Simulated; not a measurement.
# Ge3O2: what the fields show

Input

```
crystal:
  periodic: [false, false, false]
  atoms:
    - {symbol: Ge, position_ang: [1.452440, 0.276146, 0.547348]}
    - {symbol: Ge, position_ang: [-0.170747, 0.768453, -1.338063]}
    - {symbol: Ge, position_ang: [-1.343555, -0.766004, 0.305561]}
    - {symbol: O, position_ang: [0.436339, -1.088666, -0.353941]}
    - {symbol: O, position_ang: [-0.374478, 0.810081, 0.839085]}
basis:
  gaussian: {orbitals: def2-TZVP, initial_orbitals: start.molden}
hamiltonian: {xc: pbe0, dispersion: d4}
scf: {omitted_lower_state_checks: [starts]}
output: {orbitals: {seedname: orbitals}}
```

Command:

```sh
dft run in.yaml --threads 4 --pin off --events-out ev --progress --plain --max-ram 4787MiB
```

Geometry: B3LYP-D4/def2-SVP.

All numbers below come from RKS PBE0-D4/def2-TZVP.

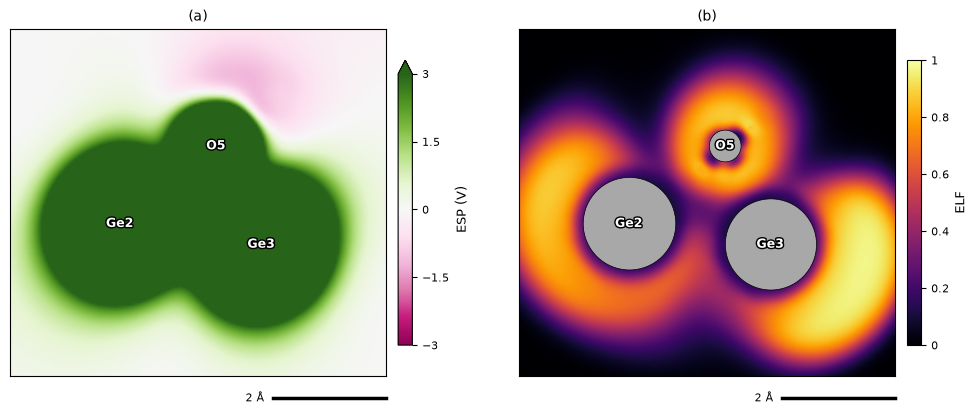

Figure 1. (a) electrostatic potential; (b) ELF on the plane of atoms Ge3, Ge2 and O5. Grey discs cover the atomic cores in the ELF map.

### What does the map show?

The plane passes through Ge and O nuclei.
Ge–O (1.93 Å): the ELF peaks at about 0.85 in the valence shell of O, 0.6 Å from its nucleus, and is about 0.35 at the midpoint.
Ge–Ge (2.54 Å): the ELF is about 0.40 at the midpoint.
Ge–O (2.19 Å): the ELF peaks at about 0.80 in the valence shell of O, 0.7 Å from its nucleus, and is about 0.30 at the midpoint.
The ELF also peaks beside O5, away from the bonds: lone-pair regions.
In this plane, outside the dense part of the molecule, the potential is most negative (−1.2 V) near O5.

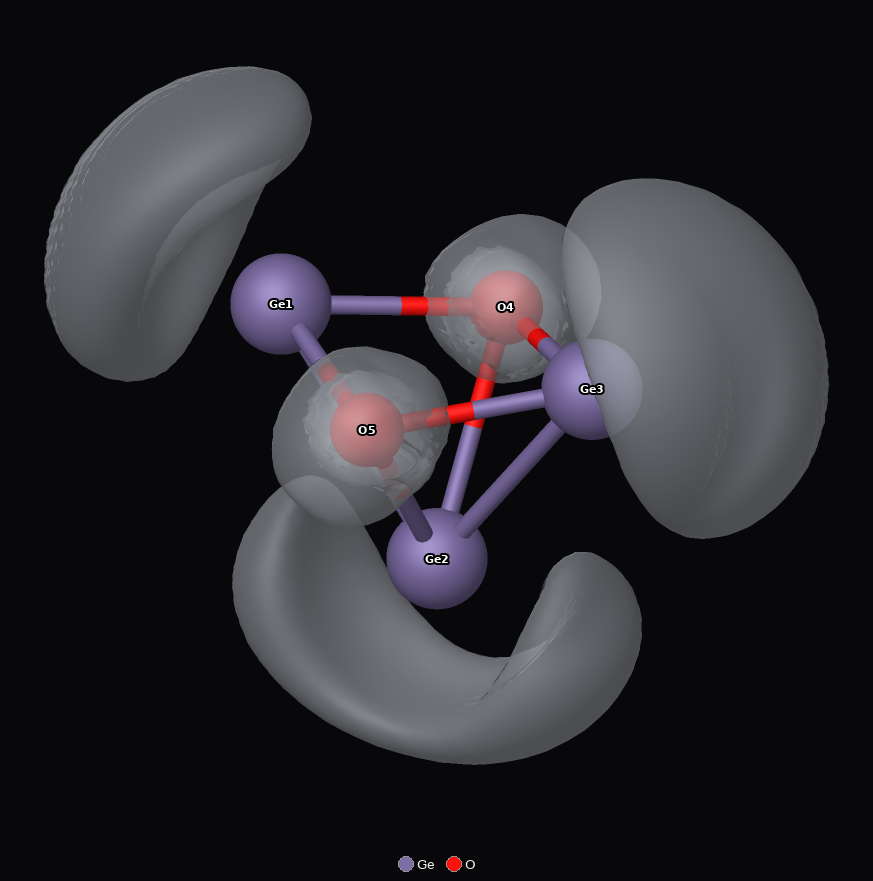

Figure 2. Isosurface of the electron localisation function at 0.8 (grey), seen at a tilt. Only the valence region is drawn (cores and ρ < 0.01 e/Å³ removed).

### Where are the electrons localised?

The ELF exceeds this value in two lobes on Ge, pointing away from the bonds (lone pairs), one region wrapped around Ge (its valence shell) and two regions wrapped around O (the valence shell of each).

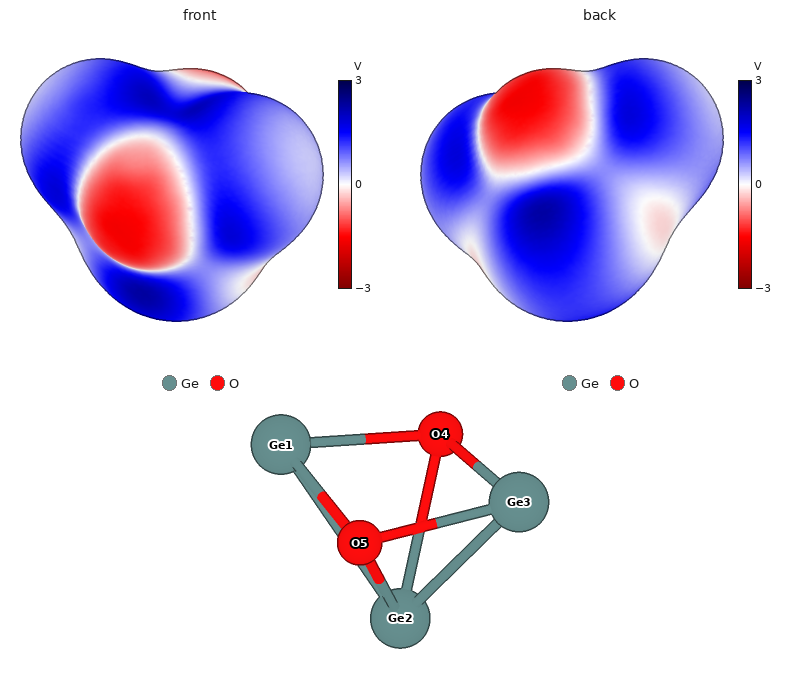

Figure 3. The molecular electrostatic potential painted on the density surface at 0.004 e/bohr³, seen from the front and from behind; the colour scale runs from red (negative) to blue (positive). The bare structure is drawn below in the same view.

### Describe the electrostatic potential map.

The most negative region (about −1.6 V, or −37 kcal/mol for a unit charge) lies over O4 and O5, the most positive (about +2.2 V, or +51 kcal/mol for a unit charge) over Ge2.

The PBE0-D4/def2-TZVP single point behind this (5 atoms in its input) took 4.9 s (wall time) on 4 threads of Arm Neoverse V2. The host was shared with other jobs. The program was a development build.
